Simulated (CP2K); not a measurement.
Consider dimethyl sulfoxide monohydrate at its PBE geometry (Å).

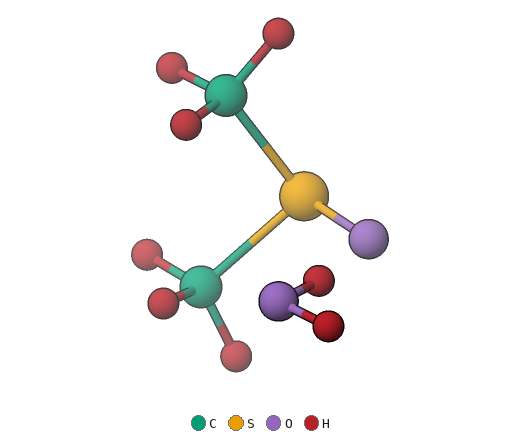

The molecule (carbon teal, sulfur orange, oxygen purple, hydrogen red).

```xyz
13

C     1.6674   -0.2237   -0.0910
S     0.2518   -1.1387    0.5868
C    -0.7289   -1.1745   -0.9414
O    -0.4587   -0.2042    1.5334
O    -1.1935    2.2803    0.6971
H     2.3648   -0.0650    0.7396
H     2.1482   -0.8332   -0.8677
H     1.3245    0.7395   -0.4906
H    -0.9134   -0.1450   -1.2755
H    -1.6748   -1.6699   -0.6944
H    -0.1900   -1.7548   -1.7017
H    -1.6289    2.7823    1.4029
H    -0.9685    1.4070    1.1025
```

Method: CP2K XAS_TDP, all-electron GAPW, PBEh(45%), aug-cc-pVDZ, TDA, GW2X-corrected core level, ZORA, spin–orbit coupling.

Q: Predict the bright core excitations at the S L₂,₃ edge.

Leading lines: S2 169.79 eV. The leading line of an atom is its first one with 35 % of the strongest within 2.5 eV of its lowest line over the strength cut. Core ionisation energies at this level: S2 173.63/173.69/174.82 eV; the 2p½ level lies 1.16 eV above the 2p3/2 pair.

The first six lines of each atom computed with a strength over 0.0003:

```csv
atom,energy (eV),states,"strength, one atom",above the computed threshold
S2 (bonded to 2 C and O),169.65,2,0.0005,
,169.79,2,0.0042,
,169.81,1,0.0004,
,169.82,1,0.0006,
,170.24,1,0.0023,
,170.85,2,0.0011,
```

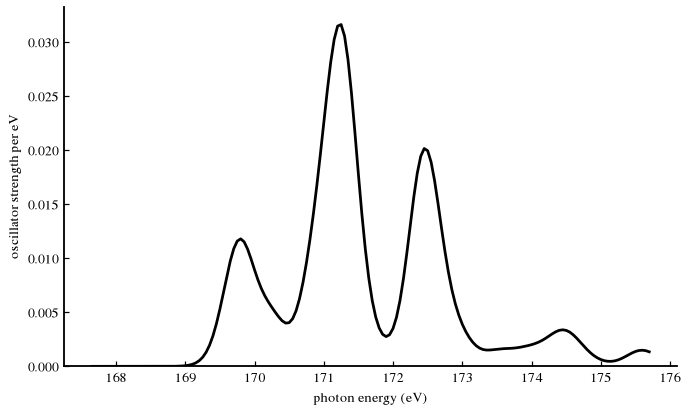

All atoms added, broadened by 0.5 eV.

Lines are vertical, at one geometry, with no vibrational structure. GW2X ionisation energies and lines can be off by 1 to 2 eV either way, and a good line position may hide errors that cancel. Rydberg lines, and the discretised continuum above threshold, depend on the basis and the box. This is one low-energy arrangement of the cluster, relaxed without a dispersion correction; others exist.

Run time: 28 s on 2 threads of Arm Neoverse V2, shared host (CP2K, core-level spectrum, PBEh(45%), all-electron, C2H8O2S, 13 atoms, basis aug-cc-pVDZ).

[Banner, clock and machine lines of the logs are left out without a mark of their own.]

[Logs are printed without paths, hosts, clocks, repeated set-up lines and the standing remarks that a program may print on its own settings, such as how far it seeks lower states.]

[Hosts, paths, dates, database ids (printed as entryN), source tags and the programs' standing remarks are cut or masked in the printed files.]
